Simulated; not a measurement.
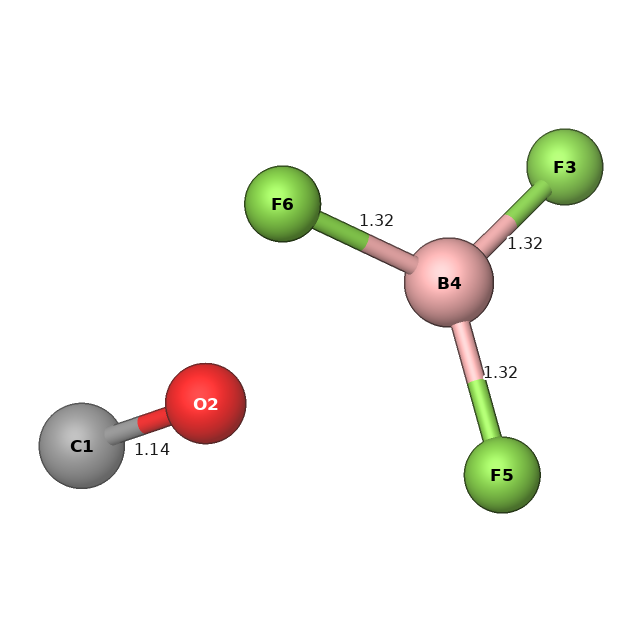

The numbers beside the sticks are distances in Å. Sticks don't show bond order. The computed structure is the end point of a PBE-D4/def2-SVP optimisation. No frequency run is at hand to confirm it as a minimum.

> Assign a bond order to each marked bond.

C1–O2 triple; F3–B4 single; B4–F5 single; B4–F6 single. This is one Lewis structure.

> Write the SMILES.

FB(F)F.[C-]#[O+]

Run time: the run behind this (6 atoms in its input) took 13 s of wall time on 4 threads of Intel Xeon Platinum 8488C. The host was shared, and the program was a development build.
